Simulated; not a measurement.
# 3-layer H-SiC-H chair (AA) in a perpendicular field

What dipole does a perpendicular field induce in the 3-layer H-SiC-H chair (AA), and does the gap follow? A positive field points along +c.

Calculated with an electronic-structure code; plane-wave DFT, PBE-D3(BJ), built-in PAW.

## Step 1: The structure

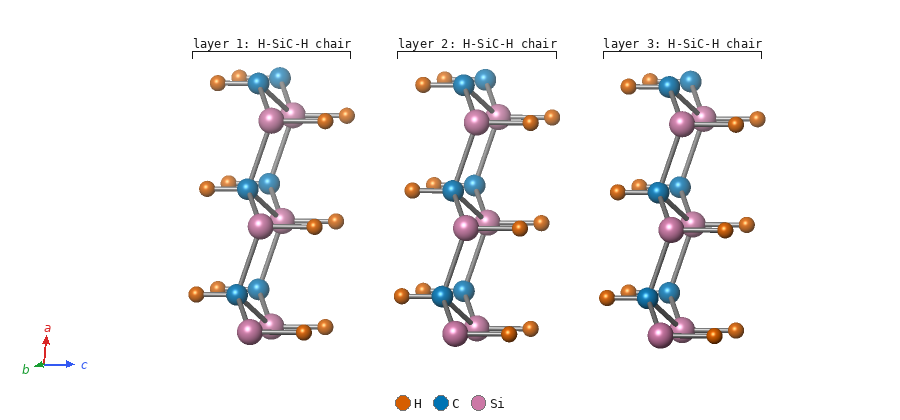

The cell as given, from the side, with the c axis across the page (hydrogen orange, carbon blue, silicon pink). 3×2×1 cells are drawn.

The cell holds 12 atoms: 6 H, 3 C and 3 Si. Its edges and angles: a = 3.086 Å, b = 3.085 Å, c = 58.840 Å, α = 90.0°, β = 90.0°, γ = 120.0°. Regions: layer 1: H-SiC-H chair, 4 atoms (2 H, 1 C and 1 Si); layer 2: H-SiC-H chair, 4 atoms (2 H, 1 C and 1 Si); layer 3: H-SiC-H chair, 4 atoms (2 H, 1 C and 1 Si). Vacuum lies along c.

## Step 2: Relaxing the slab

The starting cell is a guess, so the in-plane lattice and the atoms are relaxed first, with the slab cut off from its images along the normal.

The input, input.yaml:

```yaml
crystal:
  lattice:
    - [3.0855, 0.0, 0.0]
    - [-1.54275, 2.6721213834, 0.0]
    - [0.0, 0.0, 58.8399999985]
  atoms:
    - { symbol: H, position: [0.6666666667, 0.3333333333, 0.3815431679] }
    - { symbol: C, position: [0.6666666667, 0.3333333333, 0.3997280762] }
    - { symbol: Si, position: [0.3333333333, 0.6666666667, 0.4103217766] }
    - { symbol: H, position: [0.3333333333, 0.6666666667, 0.4344550193] }
    - { symbol: H, position: [0.6666666667, 0.3333333333, 0.4735440743] }
    - { symbol: C, position: [0.6666666667, 0.3333333333, 0.4917289826] }
    - { symbol: Si, position: [0.3333333333, 0.6666666667, 0.502322683] }
    - { symbol: H, position: [0.3333333333, 0.6666666667, 0.5264559257] }
    - { symbol: H, position: [0.6666666667, 0.3333333333, 0.5655449807] }
    - { symbol: C, position: [0.6666666667, 0.3333333333, 0.583729889] }
    - { symbol: Si, position: [0.3333333333, 0.6666666667, 0.5943235894] }
    - { symbol: H, position: [0.3333333333, 0.6666666667, 0.6184568321] }
  periodic: [true, true, false]
kpoints:
  mp_grid: { grid: [12, 12, 1] }
hamiltonian:
  xc: pbe
  dispersion: d3bj
scf:
  occupations: { method: fermi_dirac, width: 0.05 }
  convergence: { dr2_threshold: 1.0e-09 }
relax:
  f_tol: 0.004
  max_steps: 90
  cell: {}
output:
  write_potential: true
  write_density: true
  volumetric_format: npy
```

On the command line:

```console
> dft run input.yaml --threads 2 --pin off --max-ram 3072MiB --backend cpu --events-out ev --progress --plain --runs-dir out
```

Numbers of over 12 decimals in the logs are rounded to 6 here.

Log:

```text
Warning: relax.cell: scf.convergence.dr2_threshold = 1e-9 eV is looser than the 2.09378919291e-10 eV advised for a relaxation that steers and ends on the stress (1e-10 eV for each atom of the cell: 12, times the square of relax.cell.stress_2d_tol = 0.05 N/m over 23.9 Å (the atoms' height at the walk's start and 5 Å past either face), 2.089e-2 GPa, over a crystal's default 0.05). What an SCF threshold leaves in a stress goes as its square root, and in the free energy as the threshold itself, and one threshold admits the most on a small cell: [figures from the program's tests cut] Set scf.convergence.dr2_threshold to 2.09378919291e-10 eV or tighter. [rest of the remark cut]
Engine: dft, x86_64-unknown-linux-gnu
Pseudopotentials: kind: paw
Pseudopotential: H, paw, valence charge 1, recommended cutoff 420 eV (normal), H.paw
Pseudopotential: C, paw, valence charge 4, recommended cutoff 420 eV (normal), C.paw
Pseudopotential: Si, paw, valence charge 4, recommended cutoff 420 eV (normal), Si.paw
Functional definition: PBE
  parameter kappa = 0.804
  parameter beta = 0.066725
  exchange = pbe_x(kappa = kappa, mu = beta*pi^2/3)
  correlation = pbe_c(beta = beta)
Crystal: 12 atoms, lattice volume = 485.126 Å³
Basis set: ecut = 420 eV, 9449 PW (Γ), exchange–correlation on 48×48×800 points (8 copies of the dense FFT grid, shifted against one another)
Bands: 27, of which v1, the nominal top of the filled ones, is band 15 counted from 1 (14 counted from 0)
Symmetry: 6 space group operations
Space group: P3m1 (ITA 156), of the structure as read, at distance tolerance 7.9e-5 Å
k-points: 19 of 144 (time reversal used)
Non-local potential: H, projectors of the file, l = 0: 2, l = 1: 1
Non-local potential: C, projectors of the file, l = 0: 2, l = 1: 2, l = 2: 1
Non-local potential: Si, projectors of the file, l = 0: 2, l = 1: 2, l = 2: 2
PAW form: soft (Blöchl's): semilocal exchange-correlation on the pseudo side does not see the compensation charge
PAW one-centre angular grid: H, 110 points (default); XC on 64 Gauss nodes
PAW one-centre angular grid: C, 110 points (default); XC on 64 Gauss nodes
PAW one-centre angular grid: Si, 110 points (default); XC on 64 Gauss nodes
Initial density: superposition of atomic densities (neutral atoms: chi_scale 0, normalization atom), corrected by the library's trained network
Initial wavefunctions: pseudopotential atomic-orbital guess
Functional: x = pbe(κ = 0.804, μ = 0.219515), c = pbe(β = 0.066725)
SCF iter   1: F=—  HF=-2757.981180 eV  |F-HF|=—  |Δ(HF+E_count)|=         —  Δρ=1.81e-3  dr2=5.66e-2  ethr=1.77e-3  ⟨swp⟩=12.4  Hψ=4481  notcnv=0  defer=27
preconditioner: auto → Resta (q_TF=auto, 1.716 Å⁻¹)  ε∞=1.6  [insulator: Δε(μ)=2.915 eV  Ē_g=11.932 eV  σ=0.050 eV  W_gap=1.00  n_scr=32 (ndim 8)  ℏωp=9.2 eV  f_vac=0.715  D(μ)=0.00/eV (n_scr^D=0)  ε∞_Penn≈1.6  vacuum switching on, ρ_ref=1.0e-2 e/Å³]
SCF iter   2: F=—  HF=-2757.964055 eV  |F-HF|=—  |Δ(HF+E_count)|=   1.71e-2  Δρ=8.72e-4  dr2=1.26e-2  ethr=1.89e-4  ⟨swp⟩=4.5  Hψ=1108  notcnv=0  defer=119
SCF iter   3: F=—  HF=-2757.960696 eV  |F-HF|=—  |Δ(HF+E_count)|=   3.36e-3  Δρ=5.10e-4  dr2=4.46e-3  ethr=4.20e-5  ⟨swp⟩=5.3  Hψ=1268  notcnv=0  defer=107
SCF iter   4: F=—  HF=-2757.959770 eV  |F-HF|=—  |Δ(HF+E_count)|=   9.26e-4  Δρ=1.61e-4  dr2=1.90e-4  ethr=1.49e-5  ⟨swp⟩=2.2  Hψ=705  notcnv=0  defer=107
SCF iter   5: F=—  HF=-2757.959772 eV  |F-HF|=—  |Δ(HF+E_count)|=   1.43e-6  Δρ=5.03e-5  dr2=1.47e-5  ethr=6.33e-7  ⟨swp⟩=3.3  Hψ=812  notcnv=0  defer=107
SCF iter   6: F=—  HF=-2757.959841 eV  |F-HF|=—  |Δ(HF+E_count)|=   6.91e-5  Δρ=1.52e-5  dr2=1.37e-6  ethr=4.89e-8  ⟨swp⟩=2.9  Hψ=818  notcnv=0  defer=107
SCF iter   7: F=—  HF=-2757.959810 eV  |F-HF|=—  |Δ(HF+E_count)|=   3.05e-5  Δρ=4.83e-6  dr2=1.86e-7  ethr=4.55e-9  ⟨swp⟩=3.3  Hψ=884  notcnv=0  defer=107
SCF iter   8: F=—  HF=-2757.959810 eV  |F-HF|=—  |Δ(HF+E_count)|=   4.85e-8  Δρ=1.86e-6  dr2=1.38e-8  ethr=6.20e-10  ⟨swp⟩=3.2  Hψ=807  notcnv=0  defer=107
SCF iter   9: F=-2757.959810 eV  HF=-2757.959810 eV  |F-HF|=8.17e-10  |Δ(HF+E_count)|=   9.95e-9  Δρ=4.41e-7  dr2=6.12e-10  ethr=3.33e-12  ⟨swp⟩=9.5  Hψ=3653  notcnv=0
SCF 1 converged in 9 iterations: F = -2757.959810 eV  dr2 = 6.12e-10
  greatest PAW one-centre occupation: 0.649 electrons in one spin orbital (limit 2), on the C atom at site 5 (counted from 0), in its partial waves of l = 0
relax step   1: F+E_penalty+E_count = -2757.95981037 eV  Δ(F+E_penalty+E_count) = +0.000e0 eV  max|allowed force component| = 2.151e0 eV/Å  Δτ_max = 0.0000 Å  P = +1.802 N/m  Ω = 485.126 Å³  fix = [c, alpha, beta]  reactions: c +0.000 N/m  (9 SCF iters, accepted)
Crystal: 12 atoms, lattice volume = 493.938 Å³
Basis set: ecut = 420 eV, 9569 PW (Γ), exchange–correlation on 48×48×800 points (8 copies of the dense FFT grid, shifted against one another)
Initial density: handed on by an earlier stage of this run
Initial wavefunctions: those handed on with the density
iter 1 solved again at ethr=2.64e-3 eV; its pass at ethr=3.10e-3 eV (dr2=7.92e-1 eV) is discarded
SCF iter   1: F=—  HF=-2758.368442 eV  |F-HF|=—  |Δ(HF+E_count)|=         —  Δρ=1.34e-2  dr2=8.16e-1  ethr=2.64e-3  ⟨swp⟩=1.8  Hψ=3922  notcnv=0
preconditioner: auto → Resta (q_TF=auto, 1.711 Å⁻¹)  ε∞=1.6  [insulator: Δε(μ)=1.178 eV  Ē_g=11.389 eV  σ=0.050 eV  W_gap=1.00  n_scr=32 (ndim 8)  ℏωp=9.2 eV  f_vac=0.731  D(μ)=0.00/eV (n_scr^D=0)  ε∞_Penn≈1.6  vacuum switching on, ρ_ref=9.4e-3 e/Å³]
SCF iter   2: F=—  HF=-2758.234592 eV  |F-HF|=—  |Δ(HF+E_count)|=   1.34e-1  Δρ=4.94e-3  dr2=4.48e-1  ethr=2.64e-3  ⟨swp⟩=4.2  Hψ=1694  notcnv=0  defer=95
preconditioner: auto → LDOS  [metal: Δε(μ)=0.105 eV  Ē_g=10.879 eV  σ=0.050 eV  W_gap=0.47  n_scr=32 (ndim 8)  ℏωp=9.2 eV  f_vac=0.728  D(μ)=0.76/eV (n_scr^D=8)  β→1.0]
SCF iter   3: F=—  HF=-2758.207344 eV  |F-HF|=—  |Δ(HF+E_count)|=   2.72e-2  Δρ=1.92e-3  dr2=1.77e-2  ethr=1.49e-3  ⟨swp⟩=3.3  Hψ=992  notcnv=0  defer=95
SCF iter   4: F=—  HF=-2758.211165 eV  |F-HF|=—  |Δ(HF+E_count)|=   3.82e-3  Δρ=1.20e-3  dr2=2.40e-2  ethr=5.91e-5  ⟨swp⟩=3.4  Hψ=1072  notcnv=0  defer=97
SCF iter   5: F=—  HF=-2758.206446 eV  |F-HF|=—  |Δ(HF+E_count)|=   4.72e-3  Δρ=2.67e-4  dr2=5.19e-3  ethr=5.91e-5  ⟨swp⟩=3.2  Hψ=1070  notcnv=0  defer=98
SCF iter   6: F=—  HF=-2758.206036 eV  |F-HF|=—  |Δ(HF+E_count)|=   4.10e-4  Δρ=1.16e-4  dr2=2.59e-3  ethr=1.73e-5  ⟨swp⟩=2.7  Hψ=568  notcnv=0  defer=98
SCF iter   7: F=—  HF=-2758.206030 eV  |F-HF|=—  |Δ(HF+E_count)|=   5.68e-6  Δρ=1.01e-4  dr2=1.88e-3  ethr=8.62e-6  ⟨swp⟩=2.1  Hψ=560  notcnv=0  defer=98
[...]
relax step   5: F+E_penalty+E_count = -2758.26746450 eV  Δ(F+E_penalty+E_count) = -3.956e-3 eV  max|allowed force component| = 1.060e-1 eV/Å  Δτ_max = 0.1574 Å  P = +0.019 N/m  Ω = 492.298 Å³  energy of the carried Pulay correction = -3.048e-3 eV  fix = [c, alpha, beta]  reactions: c +0.000 N/m  (15 SCF iters, accepted)
[...]
relax step   6: F+E_penalty+E_count = -2758.26322375 eV  Δ(F+E_penalty+E_count) = +4.241e-3 eV  max|allowed force component| = 3.325e-1 eV/Å  Δτ_max = 0.0184 Å  P = -0.490 N/m  Ω = 492.163 Å³  energy of the carried Pulay correction = -2.991e-3 eV  fix = [c, alpha, beta]  (10 SCF iters, rejected (line search))
[...]
relax step   7: F+E_penalty+E_count = -2758.26832206 eV  Δ(F+E_penalty+E_count) = -8.576e-4 eV  max|allowed force component| = 8.097e-3 eV/Å  Δτ_max = 0.0090 Å  P = -0.050 N/m  Ω = 492.330 Å³  energy of the carried Pulay correction = -3.062e-3 eV  fix = [c, alpha, beta]  reactions: c -0.000 N/m  (11 SCF iters, accepted)
[...]
relax step   8: F+E_penalty+E_count = -2758.26841933 eV  Δ(F+E_penalty+E_count) = -9.727e-5 eV  max|allowed force component| = 1.033e-3 eV/Å  Δτ_max = 0.0183 Å  P = -0.011 N/m  Ω = 492.242 Å³  energy of the carried Pulay correction = -3.024e-3 eV  fix = [c, alpha, beta]  reactions: c -0.000 N/m  (9 SCF iters, accepted)
Initial wavefunctions: pseudopotential atomic-orbital guess (no wavefunctions were taken with the density)
iter 1 solved again at ethr=8.51e-7 eV; its pass at ethr=3.10e-3 eV (dr2=2.55e-4 eV) is discarded
SCF iter   1: F=—  HF=-2758.269811 eV  |F-HF|=—  |Δ(HF+E_count)|=         —  Δρ=6.89e-5  dr2=1.14e-6  ethr=8.51e-7  ⟨swp⟩=6.1  Hψ=7041  notcnv=0  defer=3
preconditioner: auto → Resta (q_TF=auto, 1.712 Å⁻¹)  ε∞=1.7  [insulator: Δε(μ)=0.395 eV  Ē_g=11.179 eV  σ=0.050 eV  W_gap=0.96  n_scr=32 (ndim 8)  ℏωp=9.2 eV  f_vac=0.738  D(μ)=0.02/eV (n_scr^D=0)  ε∞_Penn≈1.7  vacuum switching on, ρ_ref=9.1e-3 e/Å³]
SCF iter   2: F=—  HF=-2758.270918 eV  |F-HF|=—  |Δ(HF+E_count)|=   1.11e-3  Δρ=3.46e-5  dr2=5.43e-7  ethr=3.79e-9  ⟨swp⟩=3.9  Hψ=1276  notcnv=0
SCF iter   3: F=—  HF=-2758.271457 eV  |F-HF|=—  |Δ(HF+E_count)|=   5.38e-4  Δρ=1.21e-5  dr2=2.42e-7  ethr=1.81e-9  ⟨swp⟩=3.0  Hψ=915  notcnv=0
SCF iter   4: F=—  HF=-2758.271597 eV  |F-HF|=—  |Δ(HF+E_count)|=   1.41e-4  Δρ=1.79e-6  dr2=1.74e-7  ethr=8.08e-10  ⟨swp⟩=3.9  Hψ=1001  notcnv=0  defer=4
SCF iter   5: F=—  HF=-2758.271602 eV  |F-HF|=—  |Δ(HF+E_count)|=   4.93e-6  Δρ=9.29e-7  dr2=5.39e-8  ethr=5.81e-10  ⟨swp⟩=1.4  Hψ=532  notcnv=0  defer=4
SCF iter   6: F=—  HF=-2758.271605 eV  |F-HF|=—  |Δ(HF+E_count)|=   2.70e-6  Δρ=2.25e-7  dr2=2.26e-9  ethr=1.80e-10  ⟨swp⟩=2.7  Hψ=718  notcnv=0  defer=4
SCF iter   7: F=-2758.271605 eV  HF=-2758.271605 eV  |F-HF|=3.53e-9  |Δ(HF+E_count)|=   1.51e-8  Δρ=1.37e-7  dr2=4.76e-10  ethr=3.33e-12  ⟨swp⟩=25.0  Hψ=5342  notcnv=0
SCF 9 converged in 7 iterations: F = -2758.271605 eV  dr2 = 4.76e-10
relax step   9: F+E_penalty+E_count = -2758.27160502 eV  Δ(F+E_penalty+E_count) = -3.186e-3 eV  max|allowed force component| = 1.298e-3 eV/Å  Δτ_max = 0.0000 Å  P = +0.032 N/m  Ω = 492.242 Å³  fix = [c, alpha, beta]  reactions: c +0.000 N/m  stress off target by 3.17e-2 N/m on what of the cell is left free  SCF on the basis re-selected at this cell (its energy is not comparable with the rows above)  (7 SCF iters)
basis re-selected at this cell: Δ(F+E_penalty+E_count) = -3.186e-3 eV, ΔP = +0.043 N/m vs the last step (what re-selecting the basis moved, of the pressure what is left beyond the Pulay correction that the steps carried, after the strain that the cell walked since its last selection, with what the two solves' SCF thresholds leave and, on support functions, any second-order correction that the steps lacked; it is no m [...]
WARN: The output density's exchange-correlation potential varies sharply where the density is thin. Do not read a vacuum level from v_tot or v_xc, or from such a field of the output density. On a cell that repeats whose density bears no net charge and no dipole along the vacuum's axis use v_es (v_loc + v_h of the components); under efield.dipole_correction with no amplitude use v_es + v_field, which holds any externa [...]
SCF converged after 7 iterations
Free energy (F): -2758.271605 eV
Harris-Foulkes:  -2758.271605 eV  (|F-HF|=3.53e-9)
Internal energy: -2758.271334 eV  (E = F + TS)
E sigma→0 (E₀):  -2758.271470 eV
Entropy (-TS):   -0.000271 eV (-0.023 meV/atom)
Fermi energy:    -3.501672 eV
--- Per-component energies (eV) ---
  E_band       = -318.725209
  E_kinetic    = 484.278456
  E_local      = -98655.330706  (includes V_loc(G=0)·N_el)
  E_nonlocal   = 166.897513
  E_hartree    = 49055.584193
  E_xc         = -367.735881
  E_vxc        = -393.684597  (∫ρ·V_xc dr)
  E_paw        = -1839.897860  (= ΣΔE_a)
  E_vpaw       = -32.049706  (= ΣTr[D̂ρ^β])
  E_aug_tail   = -0.007751  (compensation charges beyond the density's cutoff)
  E_ewald      = 48399.252006
  E_disp       = -1.311303  (pairwise vdW)
  E_smearing   = -0.000271  (= −TS)
  E_closure    = 0.000000  (closes the sum)
  Σ components = -2758.271605   (vs F -2758.271605, Δ=0.00e0)
--- Forces (eV/Å), atoms counted from 1 ---
  atom   1  H      0.00000000    -0.00000000     0.00083875
  atom   2  C      0.00000000     0.00000000    -0.00098834
  atom   3  Si    -0.00000000    -0.00000000     0.00127738
  atom   4  H      0.00000000     0.00000000    -0.00052953
  atom   5  H      0.00000000    -0.00000000     0.00062104
  atom   6  C      0.00000000     0.00000000    -0.00121964
  atom   7  Si    -0.00000000    -0.00000000     0.00114854
  atom   8  H      0.00000000     0.00000000    -0.00054341
  atom   9  H      0.00000000     0.00000000     0.00048401
  atom  10  C      0.00000000     0.00000000    -0.00129622
  atom  11  Si     0.00000000    -0.00000000     0.00121149
  atom  12  H      0.00000000     0.00000000    -0.00097760
  max |Σ_I F_I| component: 2.65e-5 eV/Å
--- 2D stress c σ (N/m, compression-positive) ---
        0.031668       0.000000      -0.000000
        0.000000       0.031668      -0.000000
       -0.000000      -0.000000       0.000000
  P = ½ c Tr σ = 0.0317 N/m
--- Band table (eV; the first three rows and the last of 19) ---
  k-point 0: bands = [... 11 lower, -5.3891, -5.3891, -3.7112, -3.7112, -3.3144, -2.4713, -1.9789, -1.2372, ... 8 higher]
  k-point 1: bands = [... 11 lower, -5.8754, -5.5355, -4.2684, -3.8575, -3.1887, -2.3292, -1.8384, -1.0871, ... 8 higher]
  k-point 2: bands = [... 11 lower, -5.8990, -5.8953, -5.4617, -4.2172, -2.8305, -1.9063, -1.4275, -0.9247, ... 8 higher]
  k-point 18: bands = [... 11 lower, -8.2496, -7.6775, -7.5703, -5.8352, -1.8667, -0.1726, -0.0574, 0.0745, ... 8 higher]
  the weakly bound empty levels are not read free of the cell's end (no_gap_told)
--- Relaxed structure (8 steps of the walk, 7 accepted, 1 SCFs on fresh bases) ---
  F+E_penalty+E_count = -2758.27160502 eV   max|allowed force component| = 1.298e-3 eV/Å   (the final SCF, on the basis selected at the relaxed cell)
  cell:  # Å, volume = 492.2416 Å³
    - [3.108046, 0, 0]
    - [-1.554023, 2.691647, 0]
    - [0, 0, 58.8399999985]
  atoms:
    - { symbol: H, position: [0.666667, 0.333333, 0.391144] }
    - { symbol: C, position: [0.666667, 0.333333, 0.409945] }
    - { symbol: Si, position: [0.333333, 0.666667, 0.419756] }
    - { symbol: H, position: [0.333333, 0.666667, 0.445143] }
    - { symbol: H, position: [0.666667, 0.333333, 0.473192] }
    - { symbol: C, position: [0.666667, 0.333333, 0.491972] }
    - { symbol: Si, position: [0.333333, 0.666667, 0.501754] }
    - { symbol: H, position: [0.333333, 0.666667, 0.527140] }
    - { symbol: H, position: [0.666667, 0.333333, 0.555194] }
    - { symbol: C, position: [0.666667, 0.333333, 0.573972] }
    - { symbol: Si, position: [0.333333, 0.666667, 0.583761] }
    - { symbol: H, position: [0.333333, 0.666667, 0.609182] }
```

Wall time 1.8 min (2 threads of AMD EPYC 7B13 (Zen 3), shared host); peak memory 0.79 GiB; 3.5 min of CPU time.

Step by step:

```
step  energy less that of the first step (eV)  largest force component (eV/Å)  volume (Å³)
   1                                   0.0000                          2.1510       485.13
   2                                  -0.2459                          0.5277       493.94
   3                                  -0.2945                          0.0874       492.49
   4                                  -0.3037                          0.0981       492.69
   5                                  -0.3077                          0.1060       492.30
   6                                  -0.3034                          0.3325       492.16
   7                                  -0.3085                          0.0081       492.33
   8                                  -0.3086                          0.0010       492.24
  9*                                  -0.3118                          0.0013       492.24
```

Relaxation steps marked * repeat the geometry before them on a plane-wave basis chosen anew for their cell, so energy and pressure can jump there. Relaxation step 6 was tried and not accepted.

The run keeps the 6 symmetry operations that it works with, so distortions that break them were not tested.

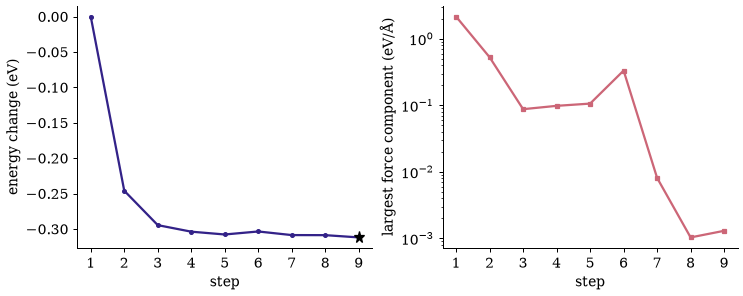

Energy and largest force along the relaxation. Stars mark steps on a basis chosen anew.

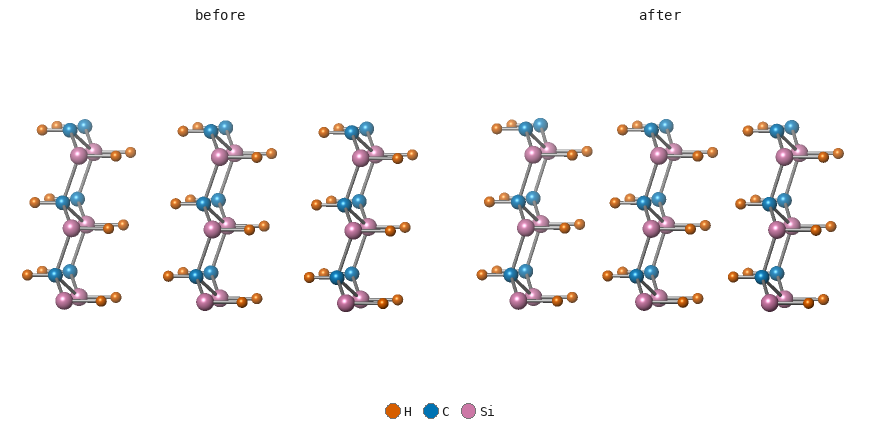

The structure before and after the relaxation, drawn at the same scale.

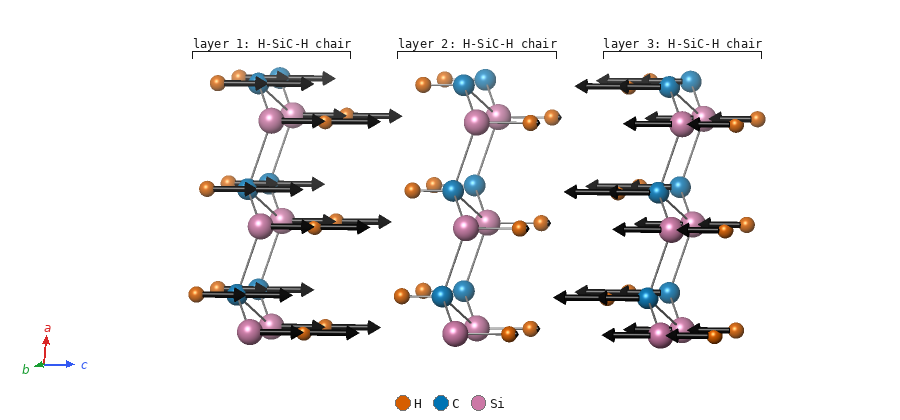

Displacements in the relaxation, exaggerated, measured against the changing cell; the longest in the cell stands for 0.63 Å. 3×2×1 cells are drawn.

```csv
cell as run,before,after,change
a (Å),3.086,3.108,+0.7 %
b (Å),3.085,3.108,+0.7 %
```

The atoms that moved most (Å, along periodic axes as changes of fractional coordinates times the final cell, across vacuum about the mean position):

| atom | dx | dy | dz | length |
| --- | --- | --- | --- | --- |
| H4 | 0.000 | 0.000 | 0.629 | 0.629 |
| Si11 | 0.000 | 0.000 | -0.622 | 0.622 |
| H9 | 0.000 | 0.000 | -0.609 | 0.609 |
| C2 | 0.000 | 0.000 | 0.601 | 0.601 |
| C10 | 0.000 | 0.000 | -0.574 | 0.574 |
| H1 | 0.000 | 0.000 | 0.565 | 0.565 |
| Si3 | 0.000 | 0.000 | 0.555 | 0.555 |
| H12 | 0.000 | 0.000 | -0.546 | 0.546 |

This step gave:

- energy at zero smearing: -2758.2715 eV

The lattice constant a goes from 3.086 to 3.108 Å.

[end of part 1 of 4]

[Logs are printed without paths, hosts, clocks, repeated set-up lines and the standing remarks that a program may print on its own settings, such as how far it seeks lower states.]

[Hosts, paths, dates, database ids (printed as entryN), source tags and the programs' standing remarks are cut or masked in the printed files.]

[Maps of the electrostatic potential energy from the program leave out the sawtooth potential of an applied field or a dipole correction, so their vacuum need not be flat; planar profiles and work functions include it.]
